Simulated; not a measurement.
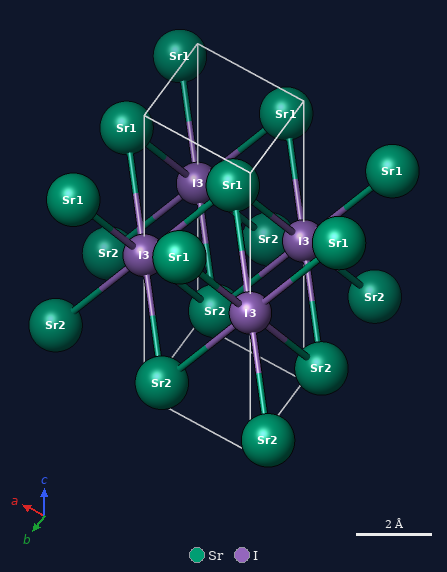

A crystal of Sr2I (a generated structure, set up in P-3m1), before the relaxation. A ball-and-stick model of the cell of the calculation, seen from a free direction.

Theory: DFT PBE, scalar-relativistic, plane waves, PAW.

Input
```yaml
crystal:
  lattice:
    - [4.3349792993, 0.0, 0.0]
    - [-2.1674896496, 3.7542021981, 0.0]
    - [0.0, 0.0, 8.4472373234]
  atoms:
    - { symbol: Sr, position: [0.3333333333, 0.6666666667, 0.8013653743] }
    - { symbol: Sr, position: [0.6666666667, 0.3333333333, 0.1986346257] }
    - { symbol: I, position: [0.0, 0.0, 0.5] }
basis:
  ecutwfc: 420
kpoints:
  mp_grid: { grid: [12, 12, 8] }
hamiltonian:
  xc: pbe
scf:
  occupations: { method: fermi_dirac, width: 0.15 }
output:
  forces: true
  stress: true
  eigenvalues: true
relax:
  adjacent_minimum: "off"
  f_tol: 0.001
  max_steps: 60
  cell: { stress_tol: 0.01 }
```

Run as
```bash
dft run input.yaml --threads 1 --pin off --max-ram 2048MiB --backend cpu --events-out ev --progress --plain --runs-dir out
```

Question: What does the optimiser find from here?

Answer: The atoms keep their places relative to the cell (all moves are under 0.005 Å). The volume changes by +0.1 %, with a = b 4.335 → 4.362 Å (+0.6 %), c 8.447 → 8.347 Å (−1.2 %). Among the contacts that change: Sr1–I3 3.570 → 3.560 Å. The space group stays P-3m1 (No. 164). The energy falls by 0.8 meV per atom in 3 accepted moves (4 points after the start). Largest force component: 0.0044 eV/Å at the start, 0.00077 eV/Å at the end. The pressure goes from −0.02 to 0.00 GPa. At 1 point the geometry stayed and the basis and grid were re-selected for the new cell (energy shift of less than 0.05 meV per atom at most each time).

History of the run:

```json
{"step": "0", "E − E(0), meV/atom": "0.00", "largest force component, eV/Å": "0.0044", "pressure, GPa": "-0.02", "volume, Å³/atom": "45.825", "note": ""}
{"step": "1", "E − E(0), meV/atom": "-0.51", "largest force component, eV/Å": "0.0003", "pressure, GPa": "-0.01", "volume, Å³/atom": "45.832", "note": ""}
{"step": "2", "E − E(0), meV/atom": "-0.75", "largest force component, eV/Å": "0.0118", "pressure, GPa": "0.01", "volume, Å³/atom": "45.813", "note": ""}
{"step": "3", "E − E(0), meV/atom": "-0.76", "largest force component, eV/Å": "0.0008", "pressure, GPa": "0.00", "volume, Å³/atom": "45.853", "note": ""}
{"step": "4", "E − E(0), meV/atom": "-0.76", "largest force component, eV/Å": "0.0008", "pressure, GPa": "0.00", "volume, Å³/atom": "45.853", "note": "same geometry, new basis"}
```

Final geometry:

```
CELL_PARAMETERS angstrom
4.36235 0.00000 0.00000
-2.18117 3.77790 0.00000
0.00000 0.00000 8.34680
ATOMIC_POSITIONS crystal
Sr 0.33333 0.66667 0.80136
Sr 0.66667 0.33333 0.19864
I 0.00000 0.00000 0.50000
```

The end point in the same view:

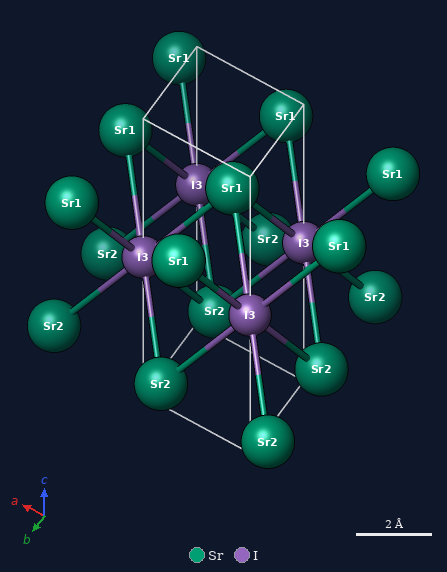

The PBE cell relaxation behind this (3 atoms in its input) took 2.1 min of wall time on one thread of Arm Neoverse V2, with a peak memory of 0.61 GiB. The host was shared, so the time is rough. The program was a development build.
